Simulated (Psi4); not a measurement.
**Run report: CuNH3Cl, single-point calculation**

System: CuNH3Cl, SMILES [NH3+][Cu-][Cl].
Method: wB97M-V/def2-TZVPP, RKS (Psi4 1.11).

The geometry comes from this level: own PBE0/def2-TZVP.

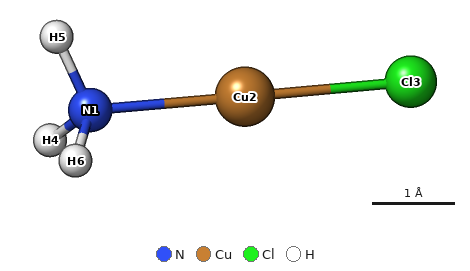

Figure 1. The structure (ball-and-stick view, seen at a tilt; atoms are numbered from 1 in the order of the input). Sticks mark near contacts.

### The input (input.in)
```
memory 3300 mb

molecule {
  0 1
  N     -0.776580    -0.077130     0.252870
  Cu     1.074280     0.052370    -0.308590
  Cl     3.058550     0.194470    -0.918390
  H     -1.122600    -1.028140     0.173290
  H     -1.376680     0.513380    -0.314270
  H     -0.893780     0.209320     1.219640
  units angstrom
  symmetry c1
}

set scf_type df
set dft_radial_points 99
set dft_spherical_points 590
set dft_vv10_postscf true

E, wfn = energy('wb97m-v/def2-TZVPP', return_wfn=True)
```

Command:
```bash
psi4 -n 2 input.in input.out
```

### Log
```
Psi4 1.11 release

   => Loading Basis Set <=

    Name: DEF2-TZVPP
    Role: ORBITAL
    Keyword: BASIS

         ---------------------------------------------------------
                                   SCF
                              RKS Reference
                        2 Threads,   3147 MiB Core
         ---------------------------------------------------------

  ==> Geometry <==

    Molecular point group: c1
    Full point group: C1

    Geometry (in Angstrom), charge = 0, multiplicity = 1:

       Center              X                  Y                   Z               Mass
    ------------   -----------------  -----------------  -----------------  -----------------
         N           -2.171088377532    -0.152902274749     0.661018196694    14.003074004430
         CU          -0.320228377532    -0.023402274749     0.099558196694    62.929597720000
         CL           1.664041622468     0.118697725251    -0.510241803306    34.968852682000
         H           -2.517108377532    -1.103912274749     0.581438196694     1.007825032230
         H           -2.771188377532     0.437607725251     0.093878196694     1.007825032230
         H           -2.288288377532     0.133547725251     1.627788196694     1.007825032230

  Running in c1 symmetry.

  Rotational constants: A =      6.24378  B =      0.08085  C =      0.08085 [cm^-1]
  Rotational constants: A = 187183.93748  B =   2423.87452  C =   2423.86964 [MHz]
  Nuclear repulsion =  232.843424083613257

  Charge       = 0
  Multiplicity = 1
  Electrons    = 56
  Nalpha       = 28
  Nbeta        = 28

  ==> Algorithm <==

  SCF Algorithm Type is DF.
  DIIS enabled.
  MOM disabled.
  Fractional occupation disabled.
  Guess Type is SAD.
  Energy threshold   = 1.00e-06
  Density threshold  = 1.00e-06
  Integral threshold = 1.00e-12

  ==> Primary Basis <==

  Basis Set: DEF2-TZVPP
    Blend: DEF2-TZVPP
    Number of shells: 61
    Number of basis functions: 179
    Number of Cartesian functions: 209
    Spherical Harmonics?: true
    Max angular momentum: 4

  ==> DFT Potential <==

   => LibXC <=

    Version 7.1.2

   => Composite Functional: WB97M-V <=

    wB97M-V Hyb-GGA Exchange-Correlation Functional

    Deriv               =              1
    GGA                 =           TRUE
    Meta                =           TRUE

    Exchange Hybrid     =           TRUE
    MP2 Hybrid          =          FALSE

   => Exchange-Correlation Functionals <=

    1.0000   wB97M-V exchange-correlation functional

   => Exact (HF) Exchange <=

    0.8500            HF,LR [omega = 0.3000]
    0.1500               HF

   => LibXC Density Thresholds  <==

    XC_HYB_MGGA_XC_WB97M_V:  1.00E-13

   => VV10 Non-Local Parameters <=

    VV10 B              =     6.0000E+00
    VV10 C              =     1.0000E-02

   => Molecular Quadrature <=

    Radial Scheme          =       TREUTLER
    Pruning Scheme         =           NONE
    Nuclear Scheme         =       TREUTLER

    Blocking Scheme        =         OCTREE
    BS radius alpha        =              1
    Pruning alpha          =              1
    Radial Points          =             99
    Spherical Points       =            590
    Total Points           =         334321
    Total Blocks           =           2517
    Max Points             =            256
    Max Functions          =            165
    Weights Tolerance      =       1.00E-15

   => Loading Basis Set <=

    Name: (DEF2-TZVPP AUX)
    Role: JKFIT
    Keyword: DF_BASIS_SCF

  ==> Integral Setup <==

  DFHelper Memory: AOs need 0.358 GiB; user supplied 0.358 GiB.
  SCF_SUBTYPE=INCORE selected. In-core MEM_DF algorithm will be used.
  Using in-core AOs.

  ==> MemDFJK: Density-Fitted J/K Matrices <==

    J tasked:                   Yes
    K tasked:                   Yes
    wK tasked:                  Yes
    Omega:                3.000E-01
    Memory [MiB]:               367
    Algorithm:                 Core
    Schwarz Cutoff:           1E-12
    Mask sparsity (%):       7.4592
    Fitting Condition:        1E-10

   => Auxiliary Basis Set <=

  Basis Set: (DEF2-TZVPP AUX)
    Blend: DEF2-UNIVERSAL-JKFIT
    Number of shells: 139
    Number of basis functions: 523
    Number of Cartesian functions: 685
    Spherical Harmonics?: true
    Max angular momentum: 6

  Cached 50.0% of DFT collocation blocks in 1.385 [GiB].

  Minimum eigenvalue in the overlap matrix is 7.8636290313E-04.
  Reciprocal condition number of the overlap matrix is 1.0634374946E-04.
    Using symmetric orthogonalization.

  ==> Pre-Iterations <==

  SCF Guess: Superposition of Atomic Densities via on-the-fly atomic UHF (no occupation information).

   -------------------------
    Irrep   Nso     Nmo
   -------------------------
     A        179     179
   -------------------------
    Total     179     179
   -------------------------

  VV10: post-SCF option active

  ==> Iterations <==

                           Total Energy        Delta E     RMS |[F,P]|

   @DF-RKS iter SAD: -2154.77204960747076   -2.15477e+03   0.00000e+00
   @DF-RKS iter   1: -2154.14320939461186    6.28840e-01   2.42324e-02 DIIS/ADIIS
   @DF-RKS iter   2: -2114.38003206411213    3.97632e+01   4.91887e-02 DIIS/ADIIS
   @DF-RKS iter   3: -2157.08851137008105   -4.27085e+01   4.87995e-03 DIIS/ADIIS
   @DF-RKS iter   4: -2157.33860655727540   -2.50095e-01   4.99287e-03 DIIS/ADIIS
   @DF-RKS iter   5: -2157.49795425337652   -1.59348e-01   1.16923e-03 DIIS/ADIIS
   @DF-RKS iter   6: -2157.50781380810486   -9.85955e-03   3.29671e-04 DIIS/ADIIS
   @DF-RKS iter   7: -2157.50920283387495   -1.38903e-03   1.20379e-04 DIIS/ADIIS
   @DF-RKS iter   8: -2157.50929182108712   -8.89872e-05   4.43684e-05 DIIS
   @DF-RKS iter   9: -2157.50931242230581   -2.06012e-05   6.41020e-06 DIIS
   @DF-RKS iter  10: -2157.50931313035744   -7.08052e-07   1.40374e-06 DIIS
   @DF-RKS iter  11: -2157.50931320134714   -7.09897e-08   6.43172e-07 DIIS
  Energy and wave function converged.

  ==> Computing Non-Self-Consistent VV10 Energy Correction <==

  ==> Post-Iterations <==

   Electrons on quadrature grid:
      Ntotal   =   55.9999999571 ; deviation = -4.293e-08

    Orbital Energies [Eh]
    ---------------------

    Doubly Occupied:

       1A   -323.549817     2A   -101.777684     3A    -39.066943
       4A    -34.167404     5A    -34.167167     6A    -34.167167
       7A    -14.590032     8A     -9.550391     9A     -7.251389
      10A     -7.248666    11A     -7.248665    12A     -4.455779
      13A     -2.923616    14A     -2.916720    15A     -2.916719
      16A     -1.078200    17A     -0.842139    18A     -0.666907
      19A     -0.666900    20A     -0.541341    21A     -0.407117
      22A     -0.406495    23A     -0.406468    24A     -0.383555
      25A     -0.383554    26A     -0.340907    27A     -0.329989
      28A     -0.329988

    Virtual:

      29A      0.019003    30A      0.098928    31A      0.105894
      32A      0.105913    33A      0.133166    34A      0.133242
      35A      0.193808    36A      0.224594    37A      0.224696
      38A      0.290489    39A      0.305507    40A      0.305649
      41A      0.374218    42A      0.405480    43A      0.405804
      44A      0.425403    45A      0.442153    46A      0.493472
      47A      0.493533    48A      0.508298    49A      0.508312
      50A      0.516748    51A      0.619038    52A      0.619227
      53A      0.643489    54A      0.643773    55A      0.655448
      56A      0.720267    57A      0.720423    58A      0.760069
      59A      0.760238    60A      0.789545    61A      0.914213
      62A      0.941421    63A      0.968723    64A      0.968753
      65A      1.050310    66A      1.050366    67A      1.147856
      68A      1.207151    69A      1.207396    70A      1.207885
      71A      1.229104    72A      1.229192    73A      1.324007
      74A      1.425070    75A      1.519486    76A      1.519635
      77A      1.596372    78A      1.620707    79A      1.620892
      80A      1.910909    81A      1.910923    82A      2.011341
      83A      2.011388    84A      2.047051    85A      2.164525
      86A      2.165043    87A      2.257449    88A      2.257523
      89A      2.260613    90A      2.260613    91A      2.321405
      92A      2.332469    93A      2.362365    94A      2.362566
      95A      2.437109    96A      2.437150    97A      2.441247
      98A      2.652900    99A      2.914455   100A      2.922306
     101A      2.922410   102A      3.085450   103A      3.085666
     104A      3.088273   105A      3.195376   106A      3.209330
     107A      3.209376   108A      3.281629   109A      3.281642
     110A      3.299486   111A      3.375541   112A      3.423563
     113A      3.423644   114A      3.540412   115A      3.540504
     116A      3.561619   117A      3.561984   118A      3.636435
     119A      3.684980   120A      3.685026   121A      3.713954
     122A      3.713988   123A      3.796623   124A      3.796676
     125A      3.897930   126A      3.925056   127A      3.925583
     128A      3.940185   129A      3.982675   130A      3.982861
     131A      4.233227   132A      4.233463   133A      4.241422
     134A      4.250883   135A      4.318148   136A      4.374388
     137A      4.374440   138A      4.549711   139A      4.855320
     140A      4.855740   141A      4.868785   142A      5.196359
     143A      5.196500   144A      5.280806   145A      5.639158
     146A      5.720549   147A      5.720721   148A      5.912424
     149A      5.912817   150A      5.934072   151A      6.448183
     152A      6.503471   153A      6.503691   154A      8.250656
     155A      8.250669   156A      8.333069   157A      8.333095
     158A      8.403920   159A     10.996727   160A     10.996755
     161A     11.287863   162A     13.149653   163A     13.149658
     164A     13.152512   165A     13.152568   166A     13.153333
     167A     13.153336   168A     13.155284   169A     13.155291
     170A     13.185626   171A     13.327619   172A     13.328010
     173A     13.329907   174A     13.329914   175A     13.386301
     176A     13.386312   177A     13.583150   178A     25.351957
     179A     32.974607

    Final Occupation by Irrep:
              A
    DOCC [    28 ]
    NA   [    28 ]
    NB   [    28 ]

  @DF-RKS Final Energy: -2157.27826784247509

   => Energetics <=

    Nuclear Repulsion Energy =            232.8434240836132574
    One-Electron Energy =               -3464.7831013906161388
    Two-Electron Energy =                1155.2433265591093914
    DFT Exchange-Correlation Energy =     -80.8137690846645569
    Empirical Dispersion Energy =           0.0000000000000000
    VV10 Nonlocal Energy =                  0.2318519900833701
    Total Energy =                      -2157.2782678424750884

Computation Completed

Properties will be evaluated at   0.000000,   0.000000,   0.000000 [a0]

Properties computed using the SCF density matrix

 Multipole Moments:

 ------------------------------------------------------------------------------------
     Multipole            Electronic (a.u.)      Nuclear  (a.u.)        Total (a.u.)
 ------------------------------------------------------------------------------------

 L = 1.  Multiply by 2.5417464519 to convert [e a0] to [Debye]
 Dipole X            :          3.7602280           -7.1282721           -3.3680441
 Dipole Y            :          0.2602439           -0.4986560           -0.2384121
 Dipole Z            :         -1.1328915            2.1605409            1.0276494
 Magnitude           :                                                    3.5293944

 ------------------------------------------------------------------------------------

	total time  =         45 seconds =       0.75 minutes

    Psi4 run time: 0:00:44.32
```

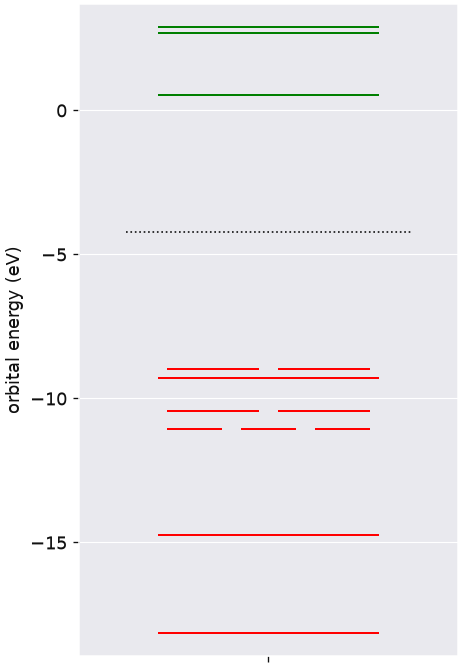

Figure 2. Orbital energies near the frontier; the dotted line parts filled from empty levels, and levels within 0.02 eV of each other stand side by side. Highest filled −8.98 eV, lowest empty 0.52 eV, 9.50 eV apart.

### Summary

| quantity | value |
| --- | --- |
| outcome | converged |
| total energy | −2157.278268 hartree |
| basis functions | 179 |
| HOMO | −8.98 eV |
| LUMO | 0.52 eV |
| dipole moment | 8.97 D |
| hardware | 2 threads of Intel Xeon @ 2.50GHz (Skylake/Cascade Lake), 160 GiB of memory available, shared host |
| wall time | 46 s (CPU time 2.7 min) |
| peak memory | 2.1 GiB |
